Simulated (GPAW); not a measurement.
# 1 ML Cr on Ru(0001), fcc site, 1 substrate layers: which magnetic order is lowest, part 2 of 2

A self-consistent run ends on one state, which hangs on the start. Several orders of 1 ML Cr on Ru(0001), fcc site, 1 substrate layers are started in GPAW and their energies compared.

GPAW 26.7.0; LDA; plane waves with GPAW's PAW setups, scalar-relativistic.

So far. Step 2 (Run 1 (ferro +)): After 35 cycles the seed has died away: no moment is left.

## 3. Run 2 (antiferro q=(0,1/2,0) +-)

Another pattern of signs weighs the neighbour shells otherwise.

The cell is doubled to 4 atoms to hold this order. Its mesh is chosen so that both cells sample the same points.

Input file order2.py:

```python
import json
import numpy as np
from ase import Atoms
from ase.parallel import paropen, parprint
from gpaw import GPAW

atoms = Atoms(['Ru', 'Ru', 'Cr', 'Cr'],
    cell=[[2.7058, 0.0, 0.0],
         [-2.7058, 4.686584, 0.0],
         [0.0, 0.0, 16.119366]],
    scaled_positions=[[0.0, 0.0, 0.43426],
         [0.0, 0.5, 0.43426],
         [0.666667, 0.1666665, 0.56574],
         [0.666667, 0.6666665, 0.56574]],
    pbc=True,
    magmoms=[0.0, 0.0, 2.5, -2.5])
atoms.calc = GPAW(mode={'name': 'pw', 'ecut': 550},
    xc='LDA',
    kpts={'size': (12, 6, 1), 'gamma': True},
    occupations={'name': 'fermi-dirac', 'width': 0.1},
    convergence={'density': 1e-05, 'energy': 1e-05},
    maxiter=200,
    symmetry={'tolerance': 1e-4},
    txt='order2.txt')
e = atoms.get_potential_energy(force_consistent=True)
res = {'free_energy': e, 'energy_sigma0': atoms.get_potential_energy(), 'fermi_energy': atoms.calc.get_fermi_level()}
res['moments'] = atoms.get_magnetic_moments().tolist()
res['total'] = atoms.get_magnetic_moment()
parprint('site moments (muB):', np.round(res['moments'], 3))
parprint(f"total moment: {res['total']:.3f} muB")
parprint(f'free energy: {e:.6f} eV')
atoms.calc.write('order2.gpw')
with paropen('results.json', 'w') as f:
    json.dump(res, f)
```

On the command line:

```sh
$ OMP_NUM_THREADS=1 python3 order2.py > order2.log
```

Numbers of over 12 decimals in the logs are rounded to 6 here.

What it wrote:

```text
site moments (muB): [ 0.038 -0.038  2.057 -2.057]
total moment: -0.000 muB
free energy: -37.166041 eV

--- order2.txt ---
Input parameters:
  mode=PW(ecut=550),
  convergence={'density': 1e-05, 'energy': 1e-05},
  kpts=MonkhorstPack(size=(12, 6, 1), gamma=True),
  maxiter=200,
  occupations=Occupations(name='fermi-dirac', width=0.1),
  symmetry=Symmetry(tolerance=0.0001),
  xc=XC(name='LDA')

Diagonalizing LCAO Hamiltonian
Converting LCAO to pw mode

            Cr
              Cr

        Ru
          Ru

Atoms  # Å, Bohr magnetons
|   | symbol |         x |        y |        z |    initial magnetic moments |
|---|--------|-----------|----------|----------|-----------------------------|
| 0 |     Ru |  0.000000 | 0.000000 | 6.999996 | ( 0.0000,  0.0000,  0.0000) |
| 1 |     Ru | -1.352900 | 2.343292 | 6.999996 | ( 0.0000,  0.0000,  0.0000) |
| 2 |     Cr |  1.352901 | 0.781097 | 9.119370 | ( 0.0000,  0.0000,  2.5000) |
| 3 |     Cr |  0.000001 | 3.124389 | 9.119370 | ( 0.0000,  0.0000, -2.5000) |

Unit cell  # Å
| periodic |         x |        y |         z |   lengths |     angles |
|----------|-----------|----------|-----------|-----------|------------|
|      yes |  2.705800 | 0.000000 |  0.000000 |  2.705800 |  90.000000 |
|      yes | -2.705800 | 4.686584 |  0.000000 |  5.411601 |  90.000000 |
|      yes |  0.000000 | 0.000000 | 16.119366 | 16.119366 | 119.999995 |

Number of symmetries: 1

BZ-sampling:
  Number of BZ points: 72
  Number of IBZ points: 38

  Monkhorst-Pack size: [12, 6, 1]
  Monkhorst-Pack shift: [0.041667, 0.083333, 0.0]

Plane wave coefficients: 6044
Cutoff: 550.0 eV

Spin-components: 2 (collinear spins)
Bands:           31
Projectors:      24
Spin-degeneracy: 1
Datatype:        complex128

Parallelization:
  kpt:    1
  domain: 1
  band:   1

Density:
  Valence electrons: 44.0
  Components: 2
  Grid points: [15 30 90]
  Charge: 0.0  # |e|

Potential:
  Grid points: [15 30 90]

[... setups left out ...]
Reference energy: -303300.196634  # eV

eigensolver:
  PPCG
  Converge bands: occupied
  niter=2

density mixing:
  MSR1-Mixer
  Pratt-step length: 0.05
  Maximum mixing coefficient: 0.75
  Old densities: 10
  SVD Regularization: 0.005
  Good broyden scale: 1.0
  Trust region scale: 1.0
  Backstep threshold: 4.0
  History deletion threshold: 6.0
  Fourier metric: weight=20.0, sigma=0.015

occupation numbers:
  Fermi-Dirac:
    width: 0.1000  # eV

poisson solver:
  ecut: 4400.0  # eV

xc functional:
  name: None

convergence criteria:
- Maximum integral of absolute [dens]ity change: 1e-05 electrons / valence electron
- Maximum [total energy] change in last 3 cyles: 1e-05 eV / valence electron
- Maximum integral of absolute [eigenst]ate change: 4e-08 eV^2 / valence electron
maximum number of iterations: 200

SCF iterations
|iter     |      energy | eigst |  dens |  magmom |
|---------|-------------|-------|-------|---------|
|iter:   1|       0s |  -52.285222 | +0.30 |       |  -0.0000|
|iter:   2|      20s |  -51.535678 | +0.48 | -0.42 |  -0.0000|
|iter:   3|      39s |  -39.439525 | -0.49 | -0.52 |  +0.0000|
|iter:   4|      59s |  -39.718833 | -0.67 | -0.95 |  +0.0000|
|iter:   5|      79s |  -37.321315 | -0.72 | -0.80 |  -0.0000|
|iter:   6|      99s |  -37.201675 | -1.22 | -1.25 |  -0.0000|
|iter:   7|     119s |  -37.158359 | -1.40 | -1.35 |  -0.0000|
|iter:   8|     138s |  -37.041955 | -1.63 | -1.41 |  -0.0000|
|iter:   9|     158s |  -37.050638 | -2.23 | -1.57 |  -0.0000|
|iter:  10|     178s |  -37.026654 | -2.56 | -1.62 |  -0.0000|
[... 11 iterations left out ...]
|iter:  22|     412s |  -37.061464c| -5.54 | -3.80 |  -0.0000|
|iter:  23|     431s |  -37.061469c| -5.80 | -4.00 |  -0.0000|
|iter:  24|     450s |  -37.061475c| -5.94 | -4.46 |  -0.0000|
|iter:  25|     469s |  -37.061469c| -6.13 | -4.47 |  -0.0000|
|iter:  26|     489s |  -37.061472c| -6.32 | -4.79 |  -0.0000|
|iter:  27|     508s |  -37.061476c| -6.60 | -4.95 |  -0.0000|
|iter:  28|     527s |  -37.061474c| -6.75 | -4.99 |  -0.0000|
|iter:  29|     546s |  -37.061477c| -6.94 | -5.10c|  -0.0000|
|iter:  30|     565s |  -37.061479c| -7.30 | -5.11c|  +0.0000|
|iter:  31|     584s |  -37.061476c| -7.46c| -5.08c|  -0.0000|

Converged in 31 steps
Energy contributions relative to reference atoms: (reference = -303300.196634)

Energy contributions:
  Kinetic:         -54.998489
  Coulomb:          34.421313
  Zero:             -0.343193
  External:          0.000000
  Xc:              -16.036543
  Entropy:          -0.209129
  Spinorbit:         0.000000
  ----------------------------
  Free energy:     -37.166041
  Extrapolated:    -37.061476

dipole moment: (-4.841820, -19.103877, 0.032570)  # |e|*Ang

Total magnetic moment: (0.000000, 0.000000, -0.000004)

Local magnetic moments
|        x |        y |         z |
|----------|----------|-----------|
| 0.000000 | 0.000000 |  0.037771 |  # Ru   0
| 0.000000 | 0.000000 | -0.037764 |  # Ru   1
| 0.000000 | 0.000000 |  2.056938 |  # Cr   2
| 0.000000 | 0.000000 | -2.056945 |  # Cr   3

Fermi level: -0.788
Eigenvalues  # (at kpt = [-0.000, 0.000, 0.000])
| band index |      eig [eV] | occ [0-1] |      eig [eV] | occ [0-1] |
|------------|---------------|-----------|---------------|-----------|
|          0 |       -73.071 |     1.000 |       -73.071 |     1.000 |
|        ... |               |           |               |           |
|         13 |        -2.566 |     1.000 |        -2.566 |     1.000 |
|         14 |        -2.516 |     1.000 |        -2.516 |     1.000 |
|         15 |        -2.372 |     1.000 |        -2.372 |     1.000 |
|         16 |        -2.133 |     1.000 |        -2.133 |     1.000 |
|         17 |        -1.626 |     1.000 |        -1.626 |     1.000 |
|         18 |        -1.534 |     0.999 |        -1.534 |     0.999 |
|         19 |        -1.314 |     0.995 |        -1.314 |     0.995 |
|         20 |        -1.129 |     0.968 |        -1.129 |     0.968 |
|         21 |        -0.595 |     0.126 |        -0.595 |     0.126 |
|         22 |        -0.361 |     0.014 |        -0.361 |     0.014 |
|         23 |         0.078 |     0.000 |         0.078 |     0.000 |
|         24 |         0.146 |     0.000 |         0.146 |     0.000 |
|         25 |         0.264 |     0.000 |         0.264 |     0.000 |
|         26 |         0.268 |     0.000 |         0.268 |     0.000 |
|         27 |         1.084 |     0.000 |         1.084 |     0.000 |
|         28 |         1.375 |     0.000 |         1.375 |     0.000 |
|        ... |               |           |               |           |
|         30 |         1.842 |     0.000 |         1.842 |     0.000 |

No gap
No difference between direct/indirect transitions
```

It took 10 min on 1 MPI rank of Intel Xeon Platinum 8175M at 2.50GHz (Skylake/Cascade Lake), shared host; peak memory 0.52 GiB.

Spin moment in the augmentation sphere by atom:

| atom | spin moment in the augmentation sphere (μB) |
| --- | --- |
| Ru1 | 0.04 |
| Ru2 | -0.04 |
| Cr3 | 2.06 |
| Cr4 | -2.06 |

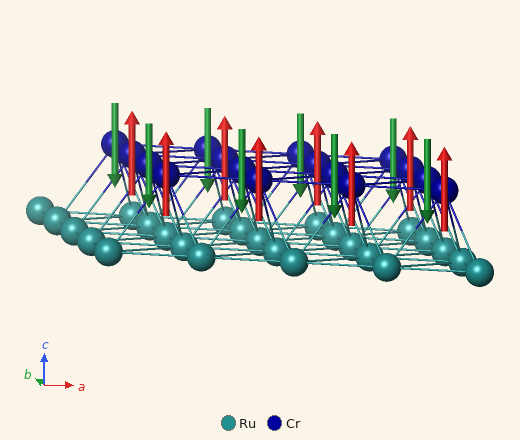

Spin moment in the augmentation sphere as arrows, the longest 2.06 μB. Up and down stand for the sign. Arrows give size and sign along the axis of quantisation, drawn up and down the page. The two directions have two colours. 4×2×1 cells are drawn. Some periodic images of atoms are drawn too.

Read from the output:

| Item | Value |
| --- | --- |
| magnetization | 0 μB |
| final state | antiferromagnetic |

It lies 71.2 meV a seeded atom under the first start, and its largest moment is 2.06 μB against 1.1e-4 μB.

## 4. Start 3: no spin polarisation

This run holds no moments, which gives a state to set the others against.

Input file nospin.py:

```python
import json
import numpy as np
from ase import Atoms
from ase.parallel import paropen, parprint
from gpaw import GPAW

atoms = Atoms(['Ru', 'Cr'],
    cell=[[2.7058, 0.0, 0.0],
         [-1.3529, 2.343292, 0.0],
         [0.0, 0.0, 16.119366]],
    scaled_positions=[[0.0, 0.0, 0.43426],
         [0.666667, 0.333333, 0.56574]],
    pbc=True)
atoms.calc = GPAW(mode={'name': 'pw', 'ecut': 550},
    xc='LDA',
    kpts={'size': (12, 12, 1), 'gamma': True},
    occupations={'name': 'fermi-dirac', 'width': 0.1},
    convergence={'density': 1e-05, 'energy': 1e-05},
    maxiter=200,
    symmetry={'tolerance': 1e-4},
    txt='nospin.txt')
e = atoms.get_potential_energy(force_consistent=True)
res = {'free_energy': e, 'energy_sigma0': atoms.get_potential_energy(), 'fermi_energy': atoms.calc.get_fermi_level()}
parprint(f'free energy: {e:.6f} eV')
atoms.calc.write('nospin.gpw')
with paropen('results.json', 'w') as f:
    json.dump(res, f)
```

On the command line:

```sh
$ OMP_NUM_THREADS=1 python3 nospin.py > nospin.log
```

What it wrote:

```text
free energy: -18.511838 eV

--- nospin.txt ---
Input parameters:
  mode=PW(ecut=550),
  convergence={'density': 1e-05, 'energy': 1e-05},
  kpts=MonkhorstPack(size=(12, 12, 1), gamma=True),
  maxiter=200,
  occupations=Occupations(name='fermi-dirac', width=0.1),
  symmetry=Symmetry(tolerance=0.0001),
  xc=XC(name='LDA')

Diagonalizing LCAO Hamiltonian
Converting LCAO to pw mode

           Cr

       Ru

[...]
|          0 |       -73.102 |     2.000 |
|        ... |               |           |
|          4 |        -6.784 |     2.000 |
|          5 |        -5.273 |     2.000 |
|          6 |        -2.530 |     2.000 |
|          7 |        -2.530 |     2.000 |
[...]
|         14 |         0.193 |     0.000 |
|         15 |         0.737 |     0.000 |
|         16 |         0.737 |     0.000 |
|         17 |         4.072 |     0.000 |

No gap
No difference between direct/indirect transitions


[key lines of the parts left out:]
Free energy:     -18.511838
Converged in 24 steps
dipole moment: (-2.386965, -9.571804, 0.008249)  # |e|*Ang
Fermi level: -0.801
```

Wall time 33 s (1 MPI rank); peak memory 0.19 GiB.

Numbers from this step:

| Quantity | Value |
| --- | --- |
| final state | non-magnetic (no spin polarisation) |

It ends in the same state without moments as the first start; the 6.8e-6 meV between them is numerical noise.

## 5. Energies of the orders

These are free energies at a smearing of 0.1 eV, so its entropy term is in the differences. They are divided by the number of seeded atoms, so that cells of unlike size compare. Wavevectors q in the names are fractions of the reciprocal vectors of the first run's cell.

Orders:

| start | final state | typed order kept | energy over the lowest (meV a seeded atom) | largest site moment (μB) | net moment (μB a primitive cell) | mesh matched | CPU time (s) |
| --- | --- | --- | --- | --- | --- | --- | --- |
| ferro + | non-magnetic | no | 71.18 | 1.08e-4 | 8.31e-5 | yes | 98.32 |
| antiferro q=(0,1/2,0) +- | antiferromagnetic | yes | 0 | 2.057 | 0 | yes | 615.4 |
| no spin polarisation | non-magnetic | - | 71.18 | 0 | 0 | yes | 32.5 |

## 6. Summary of results

```yaml
lowest_state_found: antiferromagnetic (typed antiferro q=(0,1/2,0) +-)
largest_site_moment: 2.06 μB
next_state: non-magnetic, 71.2 meV a seeded atom higher
energy_gained_by_spin_polarisation: 71.2 meV a seeded atom
```

In words: The lowest state found is antiferromagnetic, reached from the start antiferro q=(0,1/2,0) +-, with moments up to 2.06 μB. 1 start left the typed pattern (a sign turned or a seeded moment died), so such an energy belongs to the state reached, not the one typed. Only 3 starts are shown; other collinear patterns, canted and longer-period orders are not.

[Logs and program files are shortened in this print: banners, set-up blocks, solver, clock and traceback lines can be left out without a mark of their own.]

[Logs are printed without paths, hosts, clocks, repeated set-up lines and the standing remarks that a program may print on its own settings, such as how far it seeks lower states.]

[Hosts, paths, dates, database ids (printed as entryN), source tags and the programs' standing remarks are cut or masked in the printed files.]

[Where a cell is said to come from a database of computed structures, the database is the Materials Project.]
